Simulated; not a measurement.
CH₆N₂OSi (SMILES NC(O)=N[SiH3])

```
atom    x (Å)    y (Å)    z (Å)
   N  -0.8530   0.2039   1.4406
   C   0.0091  -0.6192   0.7778
   O   0.3048  -1.7075   1.5717
   N   0.5217  -0.5069  -0.3817
  Si   0.3996   0.6927  -1.6656
   H  -1.1823   1.0536   1.0190
   H  -1.1602  -0.0457   2.3640
   H   0.9211  -2.2825   1.0796
   H  -0.5096   1.8547  -1.3183
   H   1.7565   1.2498  -1.9628
   H  -0.1420   0.0500  -2.9039
```

Method: RKS CAM-B3LYP/6-31G.

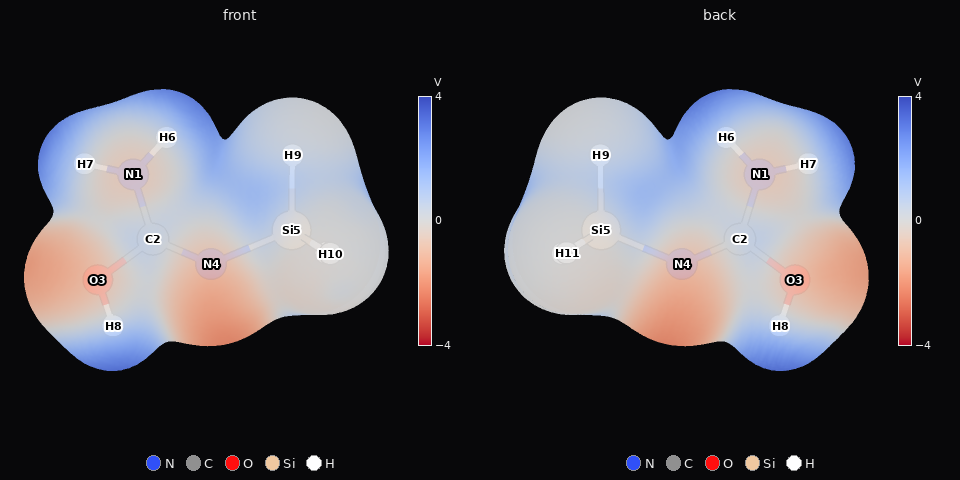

Figure 1. The molecular electrostatic potential painted on the density surface at 0.004 e/bohr³, seen from the front and from behind; red is negative and blue positive.

### Where is the surface potential most negative and most positive?

The most negative region (about −2.1 V, or −48 kcal/mol for a unit charge) lies over N4, the most positive (about +3.0 V, or +69 kcal/mol for a unit charge) over H8. N4 is a likely acceptor of a hydrogen bond.

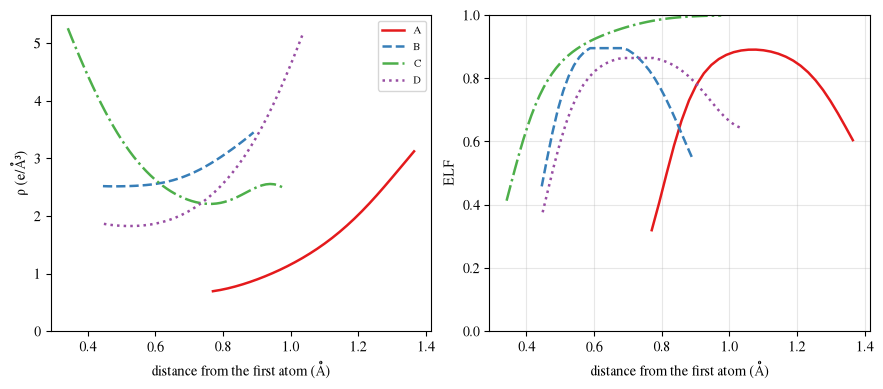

Figure 2. Electron density and electron localisation function along straight lines between neighbouring atoms. The curves leave out the atomic cores.

### Which curve belongs to which contact (C–N, C–O, O–H and Si–N)? The first atom named is at distance zero.

Curve A: Si–N (1.76 Å): the density is about 0.86 e/Å³ at the midpoint; the ELF peaks at about 0.90 between the atoms, as expected for a shared but strongly polarised pair. Curve B: C–N (1.27 Å): ρ is about 2.6 e/Å³ halfway; the ELF peaks at about 0.90 between the atoms (localised, covalent bonding). Curve C: O–H (0.98 Å): ρ at the midpoint is about 3.4 e/Å³; the ELF climbs to about 1 towards the hydrogen, as it does in any bond to H: a covalent bond by its length. Curve D: C–O (1.38 Å): ρ is about 2.1 e/Å³ halfway, with its minimum of 1.8 e/Å³ about 0.5 Å from C; the ELF peaks at about 0.85 between the atoms: a polar covalent bond.

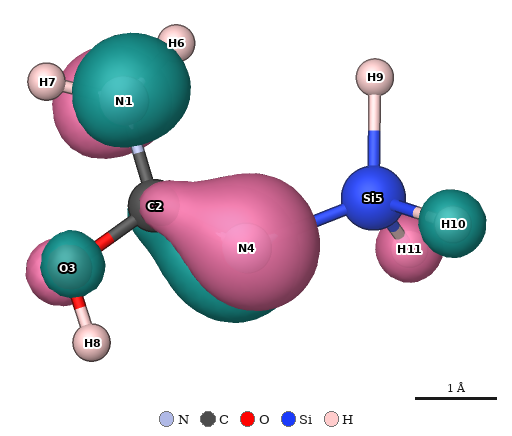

Figure 3. The HOMO at ±0.15 Å⁻³ᐟ² (teal and pink are the two phases), seen at a tilt.

### What is the character of this orbital?

By Hirshfeld shares it lies mainly on N4 (about 40 %), N1 (about 25 %) and C2 (about 10 %). Its energy is −8.18 eV.

The CAM-B3LYP/6-31G relaxation behind this (11 atoms in its input) took 79 s (wall time) on one thread of Intel Xeon at 2.7 GHz, with a peak memory of 0.18 GiB. Command: `dft run input.yaml --threads 1 --pin off --max-ram 2048MiB --backend cpu --events-out ev --progress --plain --runs-dir out`. The host was shared with other jobs. The program was a development build.
